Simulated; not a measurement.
# The 1T-ZrS2 bilayer (AA) between two gates

Aim: screening and gap of the neutral 1T-ZrS2 bilayer (AA) between oppositely charged gates.

Program: an electronic-structure code. Level of theory: plane-wave DFT, PBE-D3(BJ), built-in PAW (set soft_1); PAW set soft_1, in the first sound run; inputs show where later runs differ. Results are calculated unless marked as measured.

### 1. The structure

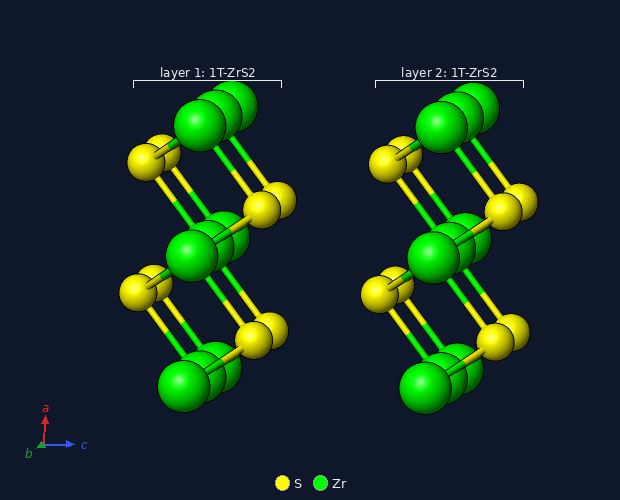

The cell as given, from the side, with the c axis across the page (sulfur yellow, zirconium green). 2×2×1 cells are drawn. Some periodic images of atoms are drawn too.

The cell holds 6 atoms: 4 S and 2 Zr. Cell: a = 3.680 Å, b = 3.680 Å, c = 49.602 Å, α = 90.0°, β = 90.0°, γ = 120.0°. Regions: layer 1: 1T-ZrS2, 3 atoms (2 S and 1 Zr); layer 2: 1T-ZrS2, 3 atoms (2 S and 1 Zr). Vacuum lies along c.

### 2. Relaxation

The starting cell is a guess, so the in-plane lattice and the atoms are relaxed first, with the slab cut off from its images along the normal.

The input, input.yaml:

```yaml
crystal:
  lattice:
    - [3.68, 0.0, 0.0]
    - [-1.84, 3.1869734859, 0.0]
    - [0.0, 0.0, 49.6016082617]
  atoms:
    - { symbol: S, position: [0.6666666667, 0.3333333333, 0.4062368279] }
    - { symbol: Zr, position: [0.0, 0.0, 0.4379979365] }
    - { symbol: S, position: [0.3333333333, 0.6666666667, 0.4697590451] }
    - { symbol: S, position: [0.6666666667, 0.3333333333, 0.5302409549] }
    - { symbol: Zr, position: [0.0, 0.0, 0.5620020635] }
    - { symbol: S, position: [0.3333333333, 0.6666666667, 0.5937631721] }
  periodic: [true, true, false]
kpoints:
  mp_grid: { grid: [12, 12, 1] }
hamiltonian:
  xc: pbe
  dispersion: d3bj
  pseudopotentials: { kind: paw, paw: { folder: soft_1 } }
scf:
  occupations: { method: fermi_dirac, width: 0.05 }
  convergence: { dr2_threshold: 1.0e-09 }
relax:
  f_tol: 0.004
  max_steps: 90
  cell: {}
output:
  write_potential: true
  write_density: true
  volumetric_format: npy
```

Started as:

```console
> dft run input.yaml --threads 4 --pin off --max-ram 8192MiB --backend cpu --events-out ev --progress --plain --runs-dir out
```

Numbers of over 12 decimals in the logs are rounded to 6 here.

Output:

```text
Warning: relax.cell: scf.convergence.dr2_threshold = 1e-9 eV is looser than the 1.61051307907e-10 eV advised for a relaxation that steers and ends on the stress (1e-10 eV for each atom of the cell: 6, times the square of relax.cell.stress_2d_tol = 0.05 N/m over 19.3 Å (the atoms' height at the walk's start and 5 Å past either face), 2.590e-2 GPa, over a crystal's default 0.05). What an SCF threshold leaves in a stress goes as its square root, and in the free energy as the threshold itself, and one threshold admits the most on a small cell: [figures from the program's tests cut] Set scf.convergence.dr2_threshold to 1.61051307907e-10 eV or tighter. [rest of the remark cut]
Engine: dft, aarch64-unknown-linux-gnu
Pseudopotentials: kind: paw
Pseudopotential: S, paw, valence charge 6, recommended cutoff 420 eV (normal), soft_1/S.paw
Pseudopotential: Zr, paw, valence charge 12, recommended cutoff 420 eV (normal), soft_1/Zr.paw
Functional definition: PBE
  parameter kappa = 0.804
  parameter beta = 0.066725
  exchange = pbe_x(kappa = kappa, mu = beta*pi^2/3)
  correlation = pbe_c(beta = beta)
Crystal: 6 atoms, lattice volume = 581.731 Å³
Basis set: ecut = 420 eV, 11349 PW (Γ), exchange–correlation on 50×50×720 points (8 copies of the dense FFT grid, shifted against one another)
Bands: 30, of which v1, the nominal top of the filled ones, is band 24 counted from 1 (23 counted from 0)
Symmetry: 12 space group operations
Space group: P-3m1 (ITA 164), of the structure as read, at distance tolerance 8.3e-5 Å
k-points: 19 of 144
Non-local potential: S, projectors of the file, l = 0: 2, l = 1: 2, l = 2: 1
Non-local potential: Zr, projectors of the file, l = 0: 3, l = 1: 2, l = 2: 2, l = 3: 1
PAW form: soft (Blöchl's): semilocal exchange-correlation on the pseudo side does not see the compensation charge
PAW one-centre angular grid: S, 110 points (default); XC on 64 Gauss nodes
PAW one-centre angular grid: Zr, 590 points (default); XC on 64 Gauss nodes
Initial density: superposition of atomic densities (neutral atoms: chi_scale 0, normalization atom)
Initial wavefunctions: pseudopotential atomic-orbital guess
Functional: x = pbe(κ = 0.804, μ = 0.219515), c = pbe(β = 0.066725)
SCF iter   1: F=—  HF=-11988.347536 eV  |F-HF|=—  |Δ(HF+E_count)|=         —  Δρ=2.47e-2  dr2=6.24e0  ethr=3.10e-3  ⟨swp⟩=12.2  Hψ=4249  notcnv=0
preconditioner: auto → Resta (q_TF=auto, 1.800 Å⁻¹)  ε∞=2.3  [insulator: Δε(μ)=1.697 eV  Ē_g=7.785 eV  σ=0.050 eV  W_gap=1.00  n_scr=28 (ndim 8)  ℏωp=8.7 eV  f_vac=0.732  D(μ)=0.00/eV (n_scr^D=0)  ε∞_Penn≈2.3  vacuum switching on, ρ_ref=4.4e-3 e/Å³]
SCF iter   2: F=—  HF=-11986.911753 eV  |F-HF|=—  |Δ(HF+E_count)|=    1.44e0  Δρ=1.13e-2  dr2=1.66e0  ethr=3.10e-3  ⟨swp⟩=4.8  Hψ=1576  notcnv=0  defer=25
SCF iter   3: F=—  HF=-11986.691610 eV  |F-HF|=—  |Δ(HF+E_count)|=   2.20e-1  Δρ=6.22e-3  dr2=2.54e-1  ethr=3.10e-3  ⟨swp⟩=3.6  Hψ=1185  notcnv=0  defer=25
SCF iter   4: F=—  HF=-11986.674269 eV  |F-HF|=—  |Δ(HF+E_count)|=   1.73e-2  Δρ=2.58e-3  dr2=3.44e-2  ethr=5.29e-4  ⟨swp⟩=3.5  Hψ=951  notcnv=0  defer=15
SCF iter   5: F=—  HF=-11986.677034 eV  |F-HF|=—  |Δ(HF+E_count)|=   2.76e-3  Δρ=4.89e-4  dr2=1.50e-3  ethr=7.16e-5  ⟨swp⟩=2.8  Hψ=1187  notcnv=0  defer=15
SCF iter   6: F=—  HF=-11986.677900 eV  |F-HF|=—  |Δ(HF+E_count)|=   8.67e-4  Δρ=2.90e-4  dr2=4.18e-3  ethr=3.12e-6  ⟨swp⟩=3.3  Hψ=1205  notcnv=0  defer=15
SCF iter   7: F=—  HF=-11986.677532 eV  |F-HF|=—  |Δ(HF+E_count)|=   3.69e-4  Δρ=7.22e-5  dr2=7.23e-5  ethr=3.12e-6  ⟨swp⟩=2.4  Hψ=796  notcnv=0  defer=15
SCF iter   8: F=—  HF=-11986.677554 eV  |F-HF|=—  |Δ(HF+E_count)|=   2.25e-5  Δρ=1.62e-5  dr2=1.59e-6  ethr=1.51e-7  ⟨swp⟩=3.4  Hψ=1250  notcnv=0  defer=15
SCF iter   9: F=—  HF=-11986.677601 eV  |F-HF|=—  |Δ(HF+E_count)|=   4.72e-5  Δρ=4.94e-6  dr2=1.35e-7  ethr=3.31e-9  ⟨swp⟩=3.4  Hψ=1303  notcnv=0  defer=15
SCF iter  10: F=—  HF=-11986.677602 eV  |F-HF|=—  |Δ(HF+E_count)|=   4.06e-8  Δρ=8.17e-7  dr2=4.23e-9  ethr=2.81e-10  ⟨swp⟩=3.2  Hψ=1126  notcnv=0  defer=15
SCF iter  11: F=—  HF=-11986.677602 eV  |F-HF|=—  |Δ(HF+E_count)|=   2.90e-9  Δρ=2.50e-7  dr2=1.28e-9  ethr=2.08e-12  ⟨swp⟩=13.5  Hψ=5269  notcnv=0
SCF iter  12: F=-11986.677602 eV  HF=-11986.677602 eV  |F-HF|=3.78e-10  |Δ(HF+E_count)|=  2.24e-10  Δρ=1.52e-7  dr2=4.19e-10  ethr=2.08e-12  ⟨swp⟩=10.9  Hψ=3964  notcnv=0
SCF 1 converged in 12 iterations: F = -11986.677602 eV  dr2 = 4.19e-10
  greatest PAW one-centre occupation: 0.996 electrons in one spin orbital (limit 2), on the Zr atom at site 4 (counted from 0), in its partial waves of l = 0
relax step   1: F+E_penalty+E_count = -11986.67760152 eV  Δ(F+E_penalty+E_count) = +0.000e0 eV  max|allowed force component| = 1.360e0 eV/Å  Δτ_max = 0.0000 Å  P = -7.533 N/m  Ω = 581.731 Å³  fix = [c, alpha, beta]  reactions: c +0.000 N/m  (12 SCF iters, accepted)
Crystal: 6 atoms, lattice volume = 573.105 Å³
Basis set: ecut = 420 eV, 11013 PW (Γ), exchange–correlation on 50×50×720 points (8 copies of the dense FFT grid, shifted against one another)
Initial density: handed on by an earlier stage of this run
Initial wavefunctions: those handed on with the density
iter 1 solved again at ethr=1.23e-3 eV; its pass at ethr=3.10e-3 eV (dr2=5.89e-1 eV) is discarded
SCF iter   1: F=—  HF=-11987.077468 eV  |F-HF|=—  |Δ(HF+E_count)|=         —  Δρ=5.41e-3  dr2=6.65e-1  ethr=1.23e-3  ⟨swp⟩=1.9  Hψ=4931  notcnv=0
preconditioner: auto → Resta (q_TF=auto, 1.805 Å⁻¹)  ε∞=2.5  [insulator: Δε(μ)=1.160 eV  Ē_g=7.181 eV  σ=0.050 eV  W_gap=1.00  n_scr=28 (ndim 8)  ℏωp=8.8 eV  f_vac=0.745  D(μ)=0.00/eV (n_scr^D=0)  ε∞_Penn≈2.5  vacuum switching on, ρ_ref=3.7e-3 e/Å³]
SCF iter   2: F=—  HF=-11986.952702 eV  |F-HF|=—  |Δ(HF+E_count)|=   1.25e-1  Δρ=2.78e-3  dr2=8.73e-2  ethr=1.23e-3  ⟨swp⟩=3.3  Hψ=1078  notcnv=0
SCF iter   3: F=—  HF=-11986.933663 eV  |F-HF|=—  |Δ(HF+E_count)|=   1.90e-2  Δρ=1.01e-3  dr2=7.16e-3  ethr=1.82e-4  ⟨swp⟩=3.8  Hψ=1304  notcnv=0
SCF iter   4: F=—  HF=-11986.932990 eV  |F-HF|=—  |Δ(HF+E_count)|=   6.73e-4  Δρ=4.09e-4  dr2=2.82e-3  ethr=1.49e-5  ⟨swp⟩=3.7  Hψ=1358  notcnv=0
SCF iter   5: F=—  HF=-11986.932804 eV  |F-HF|=—  |Δ(HF+E_count)|=   1.86e-4  Δρ=2.11e-4  dr2=7.20e-4  ethr=5.87e-6  ⟨swp⟩=2.6  Hψ=846  notcnv=0
SCF iter   6: F=—  HF=-11986.932776 eV  |F-HF|=—  |Δ(HF+E_count)|=   2.79e-5  Δρ=7.58e-5  dr2=6.43e-5  ethr=1.50e-6  ⟨swp⟩=2.7  Hψ=877  notcnv=0
SCF iter   7: F=—  HF=-11986.932794 eV  |F-HF|=—  |Δ(HF+E_count)|=   1.82e-5  Δρ=1.74e-5  dr2=3.14e-6  ethr=1.34e-7  ⟨swp⟩=3.1  Hψ=1152  notcnv=0
[...]
SCF iter   2: F=—  HF=-11987.086253 eV  |F-HF|=—  |Δ(HF+E_count)|=   1.81e-2  Δρ=2.73e-3  dr2=1.62e-1  ethr=5.54e-4  ⟨swp⟩=3.7  Hψ=1144  notcnv=0
SCF iter   3: F=—  HF=-11987.070777 eV  |F-HF|=—  |Δ(HF+E_count)|=   1.55e-2  Δρ=2.02e-3  dr2=2.84e-2  ethr=3.37e-4  ⟨swp⟩=3.7  Hψ=1137  notcnv=0
SCF iter   4: F=—  HF=-11987.070833 eV  |F-HF|=—  |Δ(HF+E_count)|=   5.60e-5  Δρ=8.80e-4  dr2=8.38e-3  ethr=5.92e-5  ⟨swp⟩=2.8  Hψ=1084  notcnv=0
SCF iter   5: F=—  HF=-11987.069940 eV  |F-HF|=—  |Δ(HF+E_count)|=   8.93e-4  Δρ=2.48e-4  dr2=2.39e-4  ethr=1.75e-5  ⟨swp⟩=3.2  Hψ=1047  notcnv=0
SCF iter   6: F=—  HF=-11987.070039 eV  |F-HF|=—  |Δ(HF+E_count)|=   9.87e-5  Δρ=7.69e-5  dr2=1.74e-5  ethr=4.97e-7  ⟨swp⟩=3.5  Hψ=1334  notcnv=0
SCF iter   7: F=—  HF=-11987.070066 eV  |F-HF|=—  |Δ(HF+E_count)|=   2.68e-5  Δρ=1.03e-5  dr2=4.81e-7  ethr=3.62e-8  ⟨swp⟩=3.3  Hψ=1235  notcnv=0
SCF iter   8: F=—  HF=-11987.070117 eV  |F-HF|=—  |Δ(HF+E_count)|=   5.12e-5  Δρ=2.65e-6  dr2=3.94e-8  ethr=1.00e-9  ⟨swp⟩=3.5  Hψ=1337  notcnv=0
SCF iter   9: F=—  HF=-11987.070117 eV  |F-HF|=—  |Δ(HF+E_count)|=   5.36e-8  Δρ=5.91e-7  dr2=3.11e-9  ethr=8.21e-11  ⟨swp⟩=3.6  Hψ=1273  notcnv=0
SCF iter  10: F=-11987.070117 eV  HF=-11987.070117 eV  |F-HF|=7.28e-11  |Δ(HF+E_count)|=   1.56e-9  Δρ=1.42e-7  dr2=1.18e-10  ethr=2.08e-12  ⟨swp⟩=12.6  Hψ=4776  notcnv=0
SCF 3 converged in 10 iterations: F = -11987.070117 eV  dr2 = 1.18e-10
relax step   3: F+E_penalty+E_count = -11987.07011700 eV  Δ(F+E_penalty+E_count) = -1.373e-1 eV  max|allowed force component| = 6.888e-2 eV/Å  Δτ_max = 0.1935 Å  P = -0.813 N/m  Ω = 572.719 Å³  energy of the carried Pulay correction = +1.102e-4 eV  fix = [c, alpha, beta]  reactions: c -0.000 N/m  (10 SCF iters, accepted)
[...]
relax step   4: F+E_penalty+E_count = -11987.05632982 eV  Δ(F+E_penalty+E_count) = +1.379e-2 eV  max|allowed force component| = 1.537e-1 eV/Å  Δτ_max = 0.1950 Å  P = +0.022 N/m  Ω = 569.459 Å³  energy of the carried Pulay correction = +1.504e-4 eV  fix = [c, alpha, beta]  (11 SCF iters, rejected (line search))
[...]
relax step   5: F+E_penalty+E_count = -11987.07657786 eV  Δ(F+E_penalty+E_count) = -6.461e-3 eV  max|allowed force component| = 2.075e-2 eV/Å  Δτ_max = 0.0527 Å  P = -0.038 N/m  Ω = 570.082 Å³  energy of the carried Pulay correction = +1.427e-4 eV  fix = [c, alpha, beta]  reactions: c -0.000 N/m  (10 SCF iters, accepted)
[...]
relax step   6: F+E_penalty+E_count = -11987.07733499 eV  Δ(F+E_penalty+E_count) = -7.571e-4 eV  max|allowed force component| = 3.020e-3 eV/Å  Δτ_max = 0.0242 Å  P = +0.026 N/m  Ω = 569.506 Å³  energy of the carried Pulay correction = +1.498e-4 eV  fix = [c, alpha, beta]  reactions: c +0.000 N/m  (9 SCF iters, accepted)
Initial wavefunctions: pseudopotential atomic-orbital guess (no wavefunctions were taken with the density)
iter 1 solved again at ethr=3.18e-7 eV; its pass at ethr=3.10e-3 eV (dr2=1.53e-4 eV) is discarded
SCF iter   1: F=—  HF=-11987.077118 eV  |F-HF|=—  |Δ(HF+E_count)|=         —  Δρ=6.91e-6  dr2=4.87e-8  ethr=3.18e-7  ⟨swp⟩=6.7  Hψ=7025  notcnv=0
eigensolver tolerance schedule: the retry pair's looser diagonalisation over-reported the residual by 3129.64 of it (diagonalisation noise at 0.47 of the residual, at the tolerance the schedule requests for it); recorded, not acted on — ethr = c·dr2/N_el stays at c = 1.0e-1
preconditioner: auto → Resta (q_TF=auto, 1.807 Å⁻¹)  ε∞=2.5  [insulator: Δε(μ)=1.010 eV  Ē_g=7.249 eV  σ=0.050 eV  W_gap=1.00  n_scr=28 (ndim 8)  ℏωp=8.8 eV  f_vac=0.750  D(μ)=0.00/eV (n_scr^D=0)  ε∞_Penn≈2.5  vacuum switching on, ρ_ref=3.8e-3 e/Å³]
SCF iter   2: F=—  HF=-11987.077170 eV  |F-HF|=—  |Δ(HF+E_count)|=   5.21e-5  Δρ=3.76e-6  dr2=3.38e-8  ethr=1.01e-10  ⟨swp⟩=5.2  Hψ=1978  notcnv=0
SCF iter   3: F=—  HF=-11987.077170 eV  |F-HF|=—  |Δ(HF+E_count)|=   1.69e-8  Δρ=2.03e-6  dr2=4.29e-9  ethr=7.04e-11  ⟨swp⟩=2.8  Hψ=933  notcnv=0
SCF iter   4: F=-11987.077170 eV  HF=-11987.077170 eV  |F-HF|=1.33e-9  |Δ(HF+E_count)|=   8.37e-9  Δρ=8.64e-7  dr2=9.58e-10  ethr=2.08e-12  ⟨swp⟩=15.3  Hψ=5698  notcnv=0
SCF 7 converged in 4 iterations: F = -11987.077170 eV  dr2 = 9.58e-10
relax step   7: F+E_penalty+E_count = -11987.07717039 eV  Δ(F+E_penalty+E_count) = +1.646e-4 eV  max|allowed force component| = 3.030e-3 eV/Å  Δτ_max = 0.0000 Å  P = +0.027 N/m  Ω = 569.506 Å³  fix = [c, alpha, beta]  reactions: c +0.000 N/m  stress off target by 2.69e-2 N/m on what of the cell is left free  SCF on the basis re-selected at this cell (its energy is not comparable with the rows above)  (4 SCF iters)
basis re-selected at this cell: Δ(F+E_penalty+E_count) = +1.646e-4 eV, ΔP = +0.001 N/m vs the last step (what re-selecting the basis moved, of the pressure what is left beyond the Pulay correction that the steps carried, after the strain that the cell walked since its last selection, with what the two solves' SCF thresholds leave and, on support functions, any second-order correction that the steps lacked; it is no m [...]
SCF converged after 4 iterations
Free energy (F): -11987.077170 eV
Harris-Foulkes:  -11987.077170 eV  (|F-HF|=1.33e-9)
Internal energy: -11987.077168 eV  (E = F + TS)
E sigma→0 (E₀):  -11987.077169 eV
Entropy (-TS):   -0.000003 eV (-0.000 meV/atom)
Fermi energy:    -5.892102 eV
--- Per-component energies (eV) ---
  E_band       = -971.249998
  E_kinetic    = 1054.550883
  E_local      = -162693.465300  (includes V_loc(G=0)·N_el)
  E_nonlocal   = 283.273850
  E_hartree    = 80654.373542
  E_xc         = -666.808278
  E_vxc        = -698.471232  (∫ρ·V_xc dr)
  E_paw        = -8360.790245  (= ΣΔE_a)
  E_vpaw       = -225.888311  (= ΣTr[D̂ρ^β])
  E_aug_tail   = -0.000048  (compensation charges beyond the density's cutoff)
  E_ewald      = 77743.593542
  E_disp       = -1.805114  (pairwise vdW)
  E_smearing   = -0.000003  (= −TS)
  E_closure    = 0.000000  (closes the sum)
  Σ components = -11987.077170   (vs F -11987.077170, Δ=0.00e0)
--- Forces (eV/Å), atoms counted from 1 ---
  atom   1  S      0.00000000     0.00000000     0.00106257
  atom   2  Zr    -0.00000000    -0.00000000     0.00302988
  atom   3  S     -0.00000000    -0.00000000    -0.00138666
  atom   4  S      0.00000000     0.00000000     0.00138666
  atom   5  Zr     0.00000000     0.00000000    -0.00302988
  atom   6  S     -0.00000000    -0.00000000    -0.00106257
  max |Σ_I F_I| component: 3.70e-17 eV/Å
--- 2D stress c σ (N/m, compression-positive) ---
        0.026857       0.000000      -0.000000
        0.000000       0.026857       0.000000
       -0.000000       0.000000       0.000000
  P = ½ c Tr σ = 0.0269 N/m
--- Band table (eV; the first three rows and the last of 19) ---
  k-point 0: bands = [... 20 lower, -6.4756, -6.4756, -6.3789, -6.3789, -4.7357, -4.7357, -4.7111, -4.7111, ... 2 higher]
  k-point 1: bands = [... 20 lower, -6.8507, -6.6877, -6.6049, -6.5765, -4.6742, -4.6398, -4.4865, -4.4595, ... 2 higher]
  k-point 2: bands = [... 20 lower, -7.0858, -7.0633, -6.9370, -6.5668, -4.7406, -4.7179, -3.9873, -3.9822, ... 2 higher]
  k-point 18: bands = [... 20 lower, -8.1949, -8.1771, -8.1771, -7.8403, -3.9849, -3.9213, -3.3450, -3.3450, ... 2 higher]
  the weakly bound empty levels are not read free of the cell's end (no_gap_told)
--- Relaxed structure (6 steps of the walk, 5 accepted, 1 SCFs on fresh bases) ---
  F+E_penalty+E_count = -11987.07717039 eV   max|allowed force component| = 3.030e-3 eV/Å   (the final SCF, on the basis selected at the relaxed cell)
  cell:  # Å, volume = 569.5061 Å³
    - [3.641128, 0.0, 0]
    - [-1.820564, 3.153310, 0]
    - [0, 0, 49.6016082617]
  atoms:
    - { symbol: S, position: [0.666667, 0.333333, 0.412614] }
    - { symbol: Zr, position: [0, 0, 0.442086] }
    - { symbol: S, position: [0.333333, 0.666667, 0.471504] }
    - { symbol: S, position: [0.666667, 0.333333, 0.528496] }
    - { symbol: Zr, position: [0, 0, 0.557914] }
    - { symbol: S, position: [0.333333, 0.666667, 0.587386] }
```

The job ended after 38 s (4 threads of Arm Neoverse V2, shared host; peak memory 1 GiB).

Relaxation path:

```csv
step,energy less that of the first step (eV),largest force component (eV/Å),volume (Å³)
1,0.0000,1.3603,581.73
2,-0.2552,0.8676,573.11
3,-0.3925,0.0689,572.72
4,-0.3787,0.1537,569.46
5,-0.3990,0.0207,570.08
6,-0.3997,0.0030,569.51
7*,-0.3996,0.0030,569.51
```

Relaxation steps marked * repeat the geometry before them on a plane-wave basis chosen anew for their cell, so energy and pressure can jump there. Relaxation step 4 was tried and not accepted.

The run keeps the 12 symmetry operations that it works with, so distortions that break them were not tested.

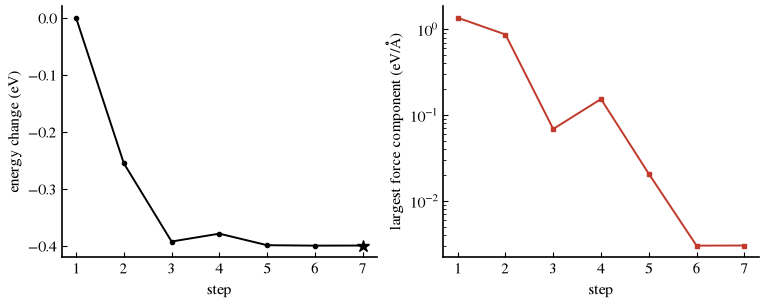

Energy and largest force along the relaxation. Stars mark steps on a basis chosen anew.

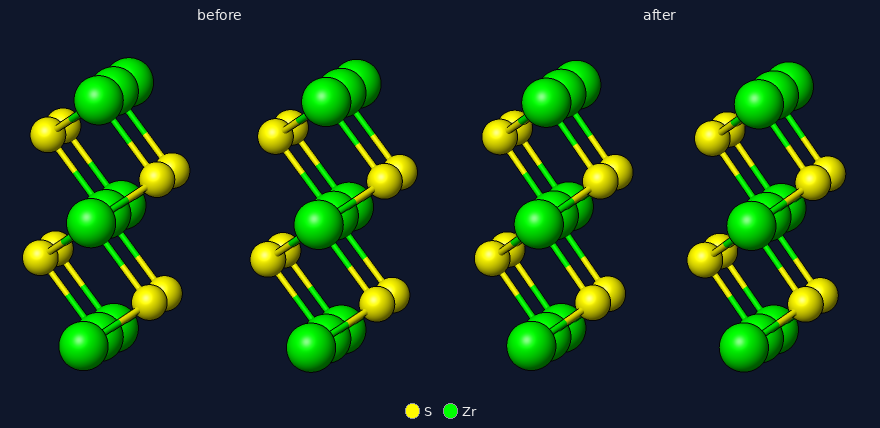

Before and after, at one scale.

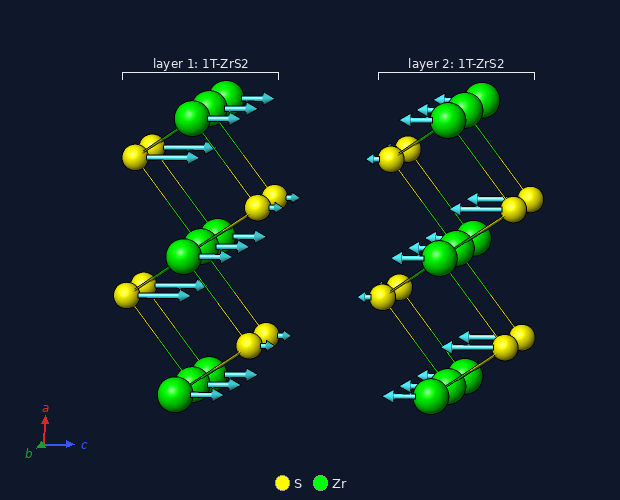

Displacements in the relaxation, exaggerated, measured against the changing cell; the longest in the cell stands for 0.32 Å. 2×2×1 cells are drawn. Some periodic images of atoms are drawn too.

| cell as run | before | after | change |
| --- | --- | --- | --- |
| a (Å) | 3.680 | 3.641 | -1.1 % |
| b (Å) | 3.680 | 3.641 | -1.1 % |

The atoms that moved most (Å, along periodic axes as changes of fractional coordinates times the final cell, across vacuum about the mean position):

```
atom     dx     dy      dz  length
  S6  0.000  0.000  -0.316   0.316
  S1  0.000  0.000   0.316   0.316
 Zr2  0.000  0.000   0.203   0.203
 Zr5  0.000  0.000  -0.203   0.203
  S4  0.000  0.000  -0.087   0.087
  S3  0.000  0.000   0.087   0.087
```

The relaxed structure:

```xyz
6
Lattice="3.6411 0.0000 0.0000 -1.8206 3.1533 0.0000 0.0000 0.0000 49.6016" Properties=species:S:1:pos:R:3
S     1.8206    1.0511   20.4663
Zr    0.0000    0.0000   21.9282
S     0.0000    2.1022   23.3873
S     1.8206    1.0511   26.2143
Zr    0.0000    0.0000   27.6734
S     0.0000    2.1022   29.1353
```

The lattice constant a goes from 3.680 to 3.641 Å.

[end of part 1 of 3]

[Logs are printed without paths, hosts, clocks, repeated set-up lines and the standing remarks that a program may print on its own settings, such as how far it seeks lower states.]

[Hosts, paths, dates, database ids (printed as entryN), source tags and the programs' standing remarks are cut or masked in the printed files.]

[Maps of the electrostatic potential energy from the program leave out the sawtooth potential of an applied field or a dipole correction, so their vacuum need not be flat; planar profiles and work functions include it.]
